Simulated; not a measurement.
# The puckered GeS monolayer under a gate

Wanted: Fermi level and gate voltage of the puckered GeS monolayer as it is charged.

Method: plane-wave DFT, PBE-D3(BJ), built-in PAW.

## Step 1: Starting point

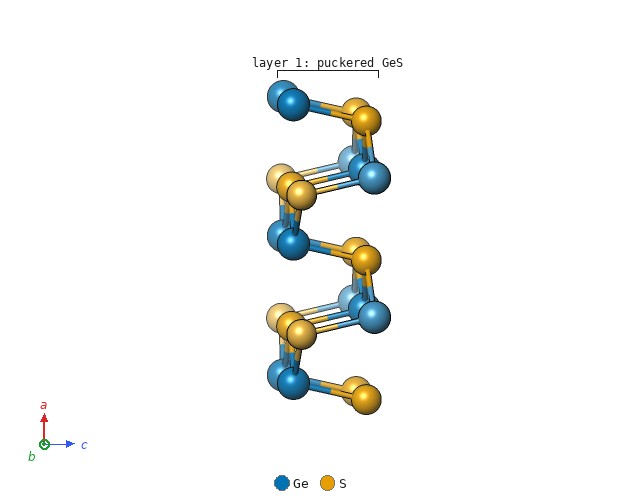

The starting structure, seen from the side, with the c axis across the page (germanium blue, sulfur orange). 2×1×1 cells are drawn. Some periodic images of atoms are drawn too.

The cell holds 4 atoms: 2 Ge and 2 S. Its edges and angles: a = 4.470 Å, b = 3.670 Å, c = 35.840 Å, α = 90.0°, β = 90.0°, γ = 90.0°. Vacuum lies along c.

## Step 2: Relaxing the slab

The starting cell is a guess, so the in-plane lattice and the atoms are relaxed first, with the slab cut off from its images along the normal.

The input, input.yaml:

```yaml
crystal:
  lattice:
    - [4.47, 0.0, 0.0]
    - [0.0, 3.67, 0.0]
    - [0.0, 0.0, 35.8400000019]
  atoms:
    - { symbol: Ge, position: [0.06, 0.0, 0.4659598214] }
    - { symbol: S, position: [0.44, 0.5, 0.46875] }
    - { symbol: S, position: [0.94, 0.0, 0.53125] }
    - { symbol: Ge, position: [0.56, 0.5, 0.5340401786] }
  periodic: [true, true, false]
kpoints:
  mp_grid: { grid: [8, 8, 1] }
hamiltonian:
  xc: pbe
  dispersion: d3bj
scf:
  occupations: { method: fermi_dirac, width: 0.05 }
  convergence: { dr2_threshold: 1.0e-09 }
relax:
  f_tol: 0.004
  max_steps: 90
  cell: {}
output:
  write_potential: true
  write_density: true
  volumetric_format: npy
```

Command:

```sh
$ dft run input.yaml --threads 4 --pin off --max-ram 8192MiB --backend cpu --events-out ev --progress --plain --runs-dir out
```

Numbers of over 12 decimals in the logs are rounded to 6 here.

The log of the run:

```text
Warning: relax.cell: scf.convergence.dr2_threshold = 1e-9 eV is looser than the 2.58475408558e-10 eV advised for a relaxation that steers and ends on the stress (1e-10 eV for each atom of the cell: 4, times the square of relax.cell.stress_2d_tol = 0.05 N/m over 12.4 Å (the atoms' height at the walk's start and 5 Å past either face), 4.019e-2 GPa, over a crystal's default 0.05). What an SCF threshold leaves in a stress goes as its square root, and in the free energy as the threshold itself, and one threshold admits the most on a small cell: [figures from the program's tests cut] Set scf.convergence.dr2_threshold to 2.58475408558e-10 eV or tighter. [rest of the remark cut]
Engine: dft, aarch64-unknown-linux-gnu
Pseudopotentials: kind: paw
Pseudopotential: Ge, paw, valence charge 14, recommended cutoff 420 eV (normal), Ge.paw
Pseudopotential: S, paw, valence charge 6, recommended cutoff 420 eV (normal), S.paw
Functional definition: PBE
  parameter kappa = 0.804
  parameter beta = 0.066725
  exchange = pbe_x(kappa = kappa, mu = beta*pi^2/3)
  correlation = pbe_c(beta = beta)
Crystal: 4 atoms, lattice volume = 587.952 Å³
Basis set: ecut = 420 eV, 11525 PW (Γ), exchange–correlation on 60×50×480 points (8 copies of the dense FFT grid, shifted against one another)
Bands: 24, of which v1, the nominal top of the filled ones, is band 20 counted from 1 (19 counted from 0)
Symmetry: 4 space group operations
Space group: Pmn21 (ITA 31), of the structure as read, at distance tolerance 8.4e-5 Å
k-points: 25 of 64 (time reversal used)
Non-local potential: Ge, projectors of the file, l = 0: 2, l = 1: 2, l = 2: 3, l = 3: 1
Non-local potential: S, projectors of the file, l = 0: 2, l = 1: 2, l = 2: 2
PAW form: soft (Blöchl's): semilocal exchange-correlation on the pseudo side does not see the compensation charge
PAW one-centre angular grid: Ge, 590 points (default); XC on 64 Gauss nodes
PAW one-centre angular grid: S, 110 points (default); XC on 64 Gauss nodes
Initial density: superposition of atomic densities (neutral atoms: chi_scale 0, normalization atom), corrected by the library's trained network
Initial wavefunctions: pseudopotential atomic-orbital guess
Functional: x = pbe(κ = 0.804, μ = 0.219515), c = pbe(β = 0.066725)
SCF iter   1: F=—  HF=-10395.873978 eV  |F-HF|=—  |Δ(HF+E_count)|=         —  Δρ=9.43e-4  dr2=8.65e-3  ethr=1.77e-3  ⟨swp⟩=9.6  Hψ=3343  notcnv=0
preconditioner: auto → Resta (q_TF=auto, 1.743 Å⁻¹)  ε∞=1.6  [insulator: Δε(μ)=1.526 eV  Ē_g=8.571 eV  σ=0.050 eV  W_gap=1.00  n_scr=46 (ndim 8)  ℏωp=6.8 eV  f_vac=0.811  D(μ)=0.00/eV (n_scr^D=0)  ε∞_Penn≈1.6  vacuum switching on, ρ_ref=5.3e-3 e/Å³]
SCF iter   2: F=—  HF=-10395.872815 eV  |F-HF|=—  |Δ(HF+E_count)|=   1.16e-3  Δρ=4.00e-4  dr2=1.17e-3  ethr=2.16e-5  ⟨swp⟩=3.3  Hψ=1656  notcnv=0
SCF iter   3: F=—  HF=-10395.873221 eV  |F-HF|=—  |Δ(HF+E_count)|=   4.06e-4  Δρ=1.53e-4  dr2=2.20e-4  ethr=2.93e-6  ⟨swp⟩=2.3  Hψ=1122  notcnv=0
SCF iter   4: F=—  HF=-10395.873247 eV  |F-HF|=—  |Δ(HF+E_count)|=   2.59e-5  Δρ=5.38e-5  dr2=3.05e-5  ethr=5.50e-7  ⟨swp⟩=3.2  Hψ=1269  notcnv=0
SCF iter   5: F=—  HF=-10395.873243 eV  |F-HF|=—  |Δ(HF+E_count)|=   3.97e-6  Δρ=1.47e-5  dr2=1.55e-6  ethr=7.62e-8  ⟨swp⟩=2.4  Hψ=887  notcnv=0
SCF iter   6: F=—  HF=-10395.873192 eV  |F-HF|=—  |Δ(HF+E_count)|=   5.13e-5  Δρ=6.53e-6  dr2=1.77e-7  ethr=3.89e-9  ⟨swp⟩=2.8  Hψ=1219  notcnv=0
SCF iter   7: F=—  HF=-10395.873192 eV  |F-HF|=—  |Δ(HF+E_count)|=   4.05e-7  Δρ=1.27e-6  dr2=1.60e-8  ethr=4.42e-10  ⟨swp⟩=2.8  Hψ=1216  notcnv=0
SCF iter   8: F=-10395.873192 eV  HF=-10395.873192 eV  |F-HF|=2.71e-9  |Δ(HF+E_count)|=   4.36e-8  Δρ=3.53e-7  dr2=7.63e-10  ethr=2.50e-12  ⟨swp⟩=9.7  Hψ=5160  notcnv=0
SCF 1 converged in 8 iterations: F = -10395.873192 eV  dr2 = 7.63e-10
  greatest PAW one-centre occupation: 0.998 electrons in one spin orbital (limit 2), on the Ge atom at site 3 (counted from 0), in its partial waves of l = 2
relax step   1: F+E_penalty+E_count = -10395.87319202 eV  Δ(F+E_penalty+E_count) = +0.000e0 eV  max|allowed force component| = 1.412e-1 eV/Å  Δτ_max = 0.0000 Å  P = -1.106 N/m  Ω = 587.952 Å³  fix = [c, alpha, beta]  reactions: c +0.000 N/m  (8 SCF iters, accepted)
Crystal: 4 atoms, lattice volume = 577.921 Å³
Basis set: ecut = 420 eV, 11309 PW (Γ), exchange–correlation on 60×50×480 points (8 copies of the dense FFT grid, shifted against one another)
Initial density: handed on by an earlier stage of this run
Initial wavefunctions: those handed on with the density
iter 1 solved again at ethr=1.04e-5 eV; its pass at ethr=3.10e-3 eV (dr2=4.18e-3 eV) is discarded
SCF iter   1: F=—  HF=-10395.896738 eV  |F-HF|=—  |Δ(HF+E_count)|=         —  Δρ=9.47e-4  dr2=4.30e-3  ethr=1.04e-5  ⟨swp⟩=2.4  Hψ=4297  notcnv=0
preconditioner: auto → Resta (q_TF=auto, 1.748 Å⁻¹)  ε∞=1.6  [insulator: Δε(μ)=1.552 eV  Ē_g=8.630 eV  σ=0.050 eV  W_gap=1.00  n_scr=46 (ndim 8)  ℏωp=6.9 eV  f_vac=0.811  D(μ)=0.00/eV (n_scr^D=0)  ε∞_Penn≈1.6  vacuum switching on, ρ_ref=5.4e-3 e/Å³]
SCF iter   2: F=—  HF=-10395.896144 eV  |F-HF|=—  |Δ(HF+E_count)|=   5.94e-4  Δρ=5.14e-4  dr2=8.59e-4  ethr=1.04e-5  ⟨swp⟩=2.0  Hψ=771  notcnv=0
SCF iter   3: F=—  HF=-10395.896164 eV  |F-HF|=—  |Δ(HF+E_count)|=   2.00e-5  Δρ=1.33e-4  dr2=1.40e-4  ethr=2.15e-6  ⟨swp⟩=2.5  Hψ=832  notcnv=0
SCF iter   4: F=—  HF=-10395.896151 eV  |F-HF|=—  |Δ(HF+E_count)|=   1.35e-5  Δρ=3.27e-5  dr2=4.58e-6  ethr=3.49e-7  ⟨swp⟩=2.9  Hψ=966  notcnv=0
SCF iter   5: F=—  HF=-10395.896167 eV  |F-HF|=—  |Δ(HF+E_count)|=   1.62e-5  Δρ=1.03e-5  dr2=7.27e-7  ethr=1.15e-8  ⟨swp⟩=2.9  Hψ=1198  notcnv=0
SCF iter   6: F=—  HF=-10395.896116 eV  |F-HF|=—  |Δ(HF+E_count)|=   5.05e-5  Δρ=3.22e-6  dr2=4.34e-8  ethr=1.82e-9  ⟨swp⟩=3.0  Hψ=1210  notcnv=0
SCF iter   7: F=—  HF=-10395.896116 eV  |F-HF|=—  |Δ(HF+E_count)|=   1.14e-7  Δρ=7.34e-7  dr2=2.42e-9  ethr=1.09e-10  ⟨swp⟩=3.2  Hψ=1245  notcnv=0
SCF iter   8: F=-10395.896116 eV  HF=-10395.896116 eV  |F-HF|=2.35e-9  |Δ(HF+E_count)|=   2.39e-8  Δρ=1.73e-7  dr2=1.42e-10  ethr=2.50e-12  ⟨swp⟩=10.6  Hψ=4244  notcnv=0
SCF 2 converged in 8 iterations: F = -10395.896116 eV  dr2 = 1.42e-10
relax step   2: F+E_penalty+E_count = -10395.89611644 eV  Δ(F+E_penalty+E_count) = -2.292e-2 eV  max|allowed force component| = 9.814e-2 eV/Å  Δτ_max = 0.0351 Å  P = -0.569 N/m  Ω = 577.921 Å³  energy of the carried Pulay correction = +1.696e-4 eV  fix = [c, alpha, beta]  reactions: c +0.000 N/m  (8 SCF iters, accepted)
Crystal: 4 atoms, lattice volume = 568.453 Å³
[...]
SCF iter   2: F=—  HF=-10395.904088 eV  |F-HF|=—  |Δ(HF+E_count)|=   1.91e-4  Δρ=3.21e-4  dr2=3.77e-4  ethr=4.17e-6  ⟨swp⟩=2.0  Hψ=766  notcnv=0
SCF iter   3: F=—  HF=-10395.904129 eV  |F-HF|=—  |Δ(HF+E_count)|=   4.17e-5  Δρ=7.52e-5  dr2=7.81e-5  ethr=9.43e-7  ⟨swp⟩=2.2  Hψ=861  notcnv=0
SCF iter   4: F=—  HF=-10395.904186 eV  |F-HF|=—  |Δ(HF+E_count)|=   5.71e-5  Δρ=2.54e-5  dr2=3.15e-6  ethr=1.95e-7  ⟨swp⟩=3.1  Hψ=996  notcnv=0
SCF iter   5: F=—  HF=-10395.904138 eV  |F-HF|=—  |Δ(HF+E_count)|=   4.86e-5  Δρ=7.31e-6  dr2=5.44e-7  ethr=7.87e-9  ⟨swp⟩=3.4  Hψ=1266  notcnv=0
SCF iter   6: F=—  HF=-10395.904138 eV  |F-HF|=—  |Δ(HF+E_count)|=   3.52e-8  Δρ=1.87e-6  dr2=2.16e-8  ethr=1.36e-9  ⟨swp⟩=2.7  Hψ=1168  notcnv=0
SCF iter   7: F=—  HF=-10395.904138 eV  |F-HF|=—  |Δ(HF+E_count)|=   4.10e-8  Δρ=6.40e-7  dr2=1.64e-9  ethr=5.40e-11  ⟨swp⟩=3.5  Hψ=1212  notcnv=0
SCF iter   8: F=-10395.904138 eV  HF=-10395.904138 eV  |F-HF|=6.26e-10  |Δ(HF+E_count)|=   1.16e-8  Δρ=1.34e-7  dr2=8.57e-11  ethr=2.50e-12  ⟨swp⟩=10.2  Hψ=4108  notcnv=0
SCF 3 converged in 8 iterations: F = -10395.904138 eV  dr2 = 8.57e-11
relax step   3: F+E_penalty+E_count = -10395.90413772 eV  Δ(F+E_penalty+E_count) = -8.021e-3 eV  max|allowed force component| = 3.564e-2 eV/Å  Δτ_max = 0.0260 Å  P = +0.122 N/m  Ω = 568.453 Å³  energy of the carried Pulay correction = +3.324e-4 eV  fix = [c, alpha, beta]  reactions: c +0.000 N/m  (8 SCF iters, accepted)
[...]
relax step   4: F+E_penalty+E_count = -10395.90455303 eV  Δ(F+E_penalty+E_count) = -4.153e-4 eV  max|allowed force component| = 2.876e-2 eV/Å  Δτ_max = 0.0103 Å  P = +0.005 N/m  Ω = 567.984 Å³  energy of the carried Pulay correction = +3.405e-4 eV  fix = [c, alpha, beta]  reactions: c +0.000 N/m  (7 SCF iters, accepted)
[...]
relax step   5: F+E_penalty+E_count = -10395.90544606 eV  Δ(F+E_penalty+E_count) = -8.930e-4 eV  max|allowed force component| = 1.029e-2 eV/Å  Δτ_max = 0.0073 Å  P = -0.017 N/m  Ω = 567.681 Å³  energy of the carried Pulay correction = +3.458e-4 eV  fix = [c, alpha, beta]  reactions: c +0.000 N/m  (6 SCF iters, accepted)
[...]
relax step   6: F+E_penalty+E_count = -10395.90571217 eV  Δ(F+E_penalty+E_count) = -2.661e-4 eV  max|allowed force component| = 5.410e-3 eV/Å  Δτ_max = 0.0093 Å  P = +0.031 N/m  Ω = 566.090 Å³  energy of the carried Pulay correction = +3.734e-4 eV  fix = [c, alpha, beta]  reactions: c +0.000 N/m  (7 SCF iters, accepted)
[...]
relax step   7: F+E_penalty+E_count = -10395.90580869 eV  Δ(F+E_penalty+E_count) = -9.652e-5 eV  max|allowed force component| = 3.469e-3 eV/Å  Δτ_max = 0.0020 Å  P = +0.011 N/m  Ω = 565.976 Å³  energy of the carried Pulay correction = +3.754e-4 eV  fix = [c, alpha, beta]  reactions: c +0.000 N/m  (6 SCF iters, accepted)
Initial wavefunctions: pseudopotential atomic-orbital guess (no wavefunctions were taken with the density)
iter 1 solved again at ethr=3.69e-7 eV; its pass at ethr=3.10e-3 eV (dr2=1.48e-4 eV) is discarded
SCF iter   1: F=—  HF=-10395.902600 eV  |F-HF|=—  |Δ(HF+E_count)|=         —  Δρ=6.84e-5  dr2=7.11e-7  ethr=3.69e-7  ⟨swp⟩=4.9  Hψ=5673  notcnv=0
preconditioner: auto → Resta (q_TF=auto, 1.754 Å⁻¹)  ε∞=1.6  [insulator: Δε(μ)=1.592 eV  Ē_g=8.666 eV  σ=0.050 eV  W_gap=1.00  n_scr=52 (ndim 8)  ℏωp=7.0 eV  f_vac=0.812  D(μ)=0.00/eV (n_scr^D=0)  ε∞_Penn≈1.6  vacuum switching on, ρ_ref=5.4e-3 e/Å³]
SCF iter   2: F=—  HF=-10395.904340 eV  |F-HF|=—  |Δ(HF+E_count)|=   1.74e-3  Δρ=3.45e-5  dr2=2.26e-7  ethr=1.78e-9  ⟨swp⟩=4.0  Hψ=1475  notcnv=0
SCF iter   3: F=—  HF=-10395.905319 eV  |F-HF|=—  |Δ(HF+E_count)|=   9.79e-4  Δρ=7.10e-6  dr2=3.66e-8  ethr=5.66e-10  ⟨swp⟩=3.1  Hψ=986  notcnv=0
SCF iter   4: F=—  HF=-10395.905421 eV  |F-HF|=—  |Δ(HF+E_count)|=   1.01e-4  Δρ=1.07e-6  dr2=2.47e-9  ethr=9.15e-11  ⟨swp⟩=4.2  Hψ=1449  notcnv=0
SCF iter   5: F=-10395.905427 eV  HF=-10395.905427 eV  |F-HF|=1.09e-7  |Δ(HF+E_count)|=   6.30e-6  Δρ=1.45e-7  dr2=1.77e-10  ethr=2.50e-12  ⟨swp⟩=14.6  Hψ=4735  notcnv=0
SCF 8 converged in 5 iterations: F = -10395.905427 eV  dr2 = 1.77e-10
relax step   8: F+E_penalty+E_count = -10395.90542695 eV  Δ(F+E_penalty+E_count) = +3.817e-4 eV  max|allowed force component| = 3.492e-3 eV/Å  Δτ_max = 0.0000 Å  P = +0.011 N/m  Ω = 565.976 Å³  fix = [c, alpha, beta]  reactions: c +0.000 N/m  stress off target by 1.68e-2 N/m on what of the cell is left free  SCF on the basis re-selected at this cell (its energy is not comparable with the rows above)  (5 SCF iters)
basis re-selected at this cell: Δ(F+E_penalty+E_count) = +3.817e-4 eV, ΔP = +0.001 N/m vs the last step (what re-selecting the basis moved, of the pressure what is left beyond the Pulay correction that the steps carried, after the strain that the cell walked since its last selection, with what the two solves' SCF thresholds leave and, on support functions, any second-order correction that the steps lacked; it is no m [...]
WARN: The input density's exchange-correlation potential varies sharply where the density is thin. Do not read a vacuum level from v_tot or v_xc, or from such a field of the output density. On a cell that repeats whose density bears no net charge and no dipole along the vacuum's axis use v_es (v_loc + v_h of the components); under efield.dipole_correction with no amplitude use v_es + v_field, which holds any external [...]
SCF converged after 5 iterations
Free energy (F): -10395.905427 eV
Harris-Foulkes:  -10395.905427 eV  (|F-HF|=1.09e-7)
Internal energy: -10395.905427 eV  (E = F + TS)
E sigma→0 (E₀):  -10395.905427 eV
Entropy (-TS):   -0.000000 eV (-0.000 meV/atom)
Fermi energy:    -4.077234 eV
--- Per-component energies (eV) ---
  E_band       = -789.001990
  E_kinetic    = 431.093929
  E_local      = -73595.956291  (includes V_loc(G=0)·N_el)
  E_nonlocal   = 885.474323
  E_hartree    = 36204.538723
  E_xc         = -343.928156
  E_vxc        = -301.556494  (∫ρ·V_xc dr)
  E_paw        = -5230.252513  (= ΣΔE_a)
  E_vpaw       = -617.136848  (= ΣTr[D̂ρ^β])
  E_aug_tail   = 0.000596  (compensation charges beyond the density's cutoff)
  E_ewald      = 31254.005396
  E_disp       = -0.881434  (pairwise vdW)
  E_smearing   = -0.000000  (= −TS)
  E_closure    = 0.000000  (closes the sum)
  Σ components = -10395.905427   (vs F -10395.905427, Δ=0.00e0)
--- Forces (eV/Å), atoms counted from 1 ---
  atom   1  Ge     0.00138774     0.00000000    -0.00302327
  atom   2  S     -0.00138794     0.00000000    -0.00349230
  atom   3  S     -0.00138794     0.00000000     0.00349230
  atom   4  Ge     0.00138774     0.00000000     0.00302327
  max |Σ_I F_I| component: 3.96e-7 eV/Å
--- 2D stress c σ (N/m, compression-positive) ---
        0.005820       0.000000       0.000000
        0.000000       0.016799       0.000000
        0.000000       0.000000       0.000000
  P = ½ c Tr σ = 0.0113 N/m
--- Band table (eV; the first three rows and the last of 25) ---
  k-point 0: bands = [... 16 lower, -7.9808, -6.5980, -6.5377, -5.0045, -3.2015, -1.9760, -1.2692, -0.5674]
  k-point 1: bands = [... 16 lower, -8.0659, -6.8150, -6.2592, -5.0921, -3.0750, -1.5804, -1.3918, -0.8055]
  k-point 2: bands = [... 16 lower, -7.8533, -6.8879, -5.9232, -5.3877, -2.6840, -2.6543, -1.4803, -1.1827]
  k-point 24: bands = [... 16 lower, -8.6018, -8.6018, -6.2917, -6.2917, -1.3132, -1.3132, 0.0128, 0.0128]
  the weakly bound empty levels are not read free of the cell's end (no_gap_told)
--- Relaxed structure (7 steps of the walk, 7 accepted, 1 SCFs on fresh bases) ---
  F+E_penalty+E_count = -10395.90542695 eV   max|allowed force component| = 3.492e-3 eV/Å   (the final SCF, on the basis selected at the relaxed cell)
  cell:  # Å, volume = 565.9758 Å³
    - [4.284295, 0.0, 0.0]
    - [0.0, 3.685958, 0.0]
    - [0.0, 0.0, 35.8400000019]
  atoms:
    - { symbol: Ge, position: [0.057842, 0, 0.464334] }
    - { symbol: S, position: [0.442158, 0.500000, 0.469934] }
    - { symbol: S, position: [0.942158, 0, 0.530066] }
    - { symbol: Ge, position: [0.557842, 0.500000, 0.535666] }
```

Run time: 59 s. Hardware: 4 threads of Arm Neoverse V1, shared host; peak memory 0.9 GiB; 3.7 min of CPU time.

Relaxation path:

```tsv
step	energy less that of the first step (eV)	largest force component (eV/Å)	volume (Å³)
1	0.0000	0.1412	587.95
2	-0.0229	0.0981	577.92
3	-0.0309	0.0356	568.45
4	-0.0314	0.0288	567.98
5	-0.0323	0.0103	567.68
6	-0.0325	0.0054	566.09
7	-0.0326	0.0035	565.98
8*	-0.0322	0.0035	565.98
```

Relaxation steps marked * repeat the geometry before them on a plane-wave basis chosen anew for their cell, so energy and pressure can jump there.

The run keeps the 4 symmetry operations that it works with, so distortions that break them were not tested.

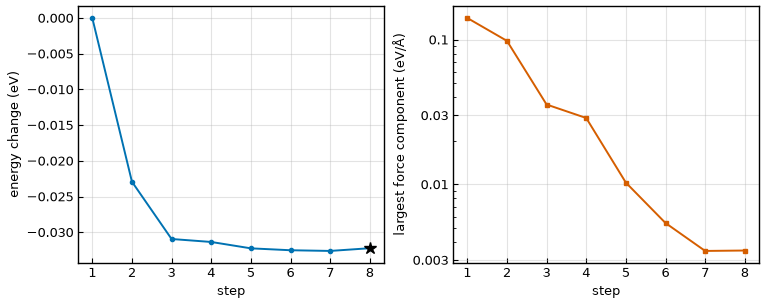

Energy and largest force along the relaxation. Stars mark steps on a basis chosen anew.

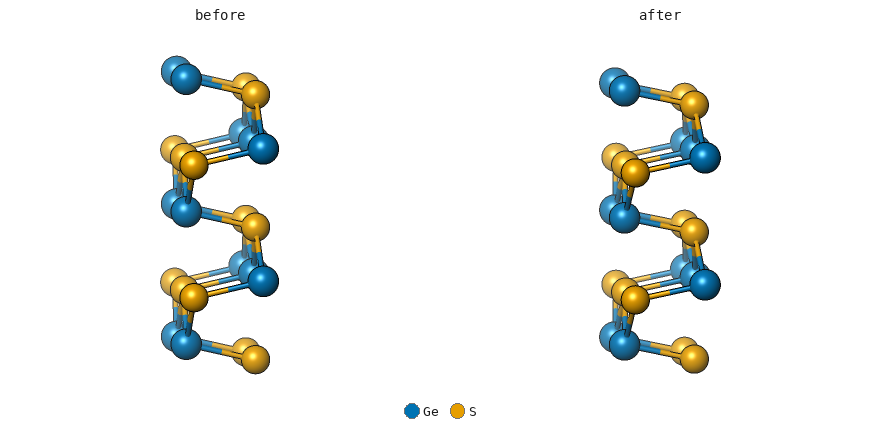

Before and after, at one scale.

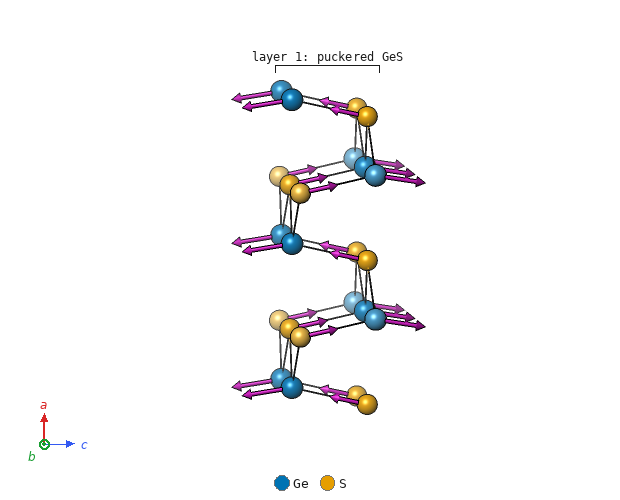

Displacements in the relaxation, exaggerated, measured against the changing cell; the longest in the cell stands for 0.06 Å. 2×1×1 cells are drawn. Some periodic images of atoms are drawn too.

```tsv
cell as run	before	after	change
a (Å)	4.470	4.284	-4.2 %
b (Å)	3.670	3.686	+0.4 %
```

The atoms that moved most (Å, along periodic axes as changes of fractional coordinates times the final cell, across vacuum about the mean position):

```tsv
atom	dx	dy	dz	length
Ge1	-0.009	0.000	-0.058	0.059
Ge4	-0.009	0.000	0.058	0.059
S2	0.009	0.000	0.042	0.043
S3	0.009	0.000	-0.042	0.043
```

The relaxed structure:

```xyz
4
Lattice="4.2843 0.0000 0.0000 0.0000 3.6860 0.0000 0.0000 0.0000 35.8400" Properties=species:S:1:pos:R:3
Ge    0.2478    0.0000   16.6417
S     1.8943    1.8430   16.8424
S     4.0365    0.0000   18.9976
Ge    2.3900    1.8430   19.1983
```

The lattice constant a goes from 4.470 to 4.284 Å.

[end of part 1 of 3]

[Logs are printed without paths, hosts, clocks, repeated set-up lines and the standing remarks that a program may print on its own settings, such as how far it seeks lower states.]

[Hosts, paths, dates, database ids (printed as entryN), source tags and the programs' standing remarks are cut or masked in the printed files.]

[Maps of the electrostatic potential energy from the program leave out the sawtooth potential of an applied field or a dipole correction, so their vacuum need not be flat; planar profiles and work functions include it.]
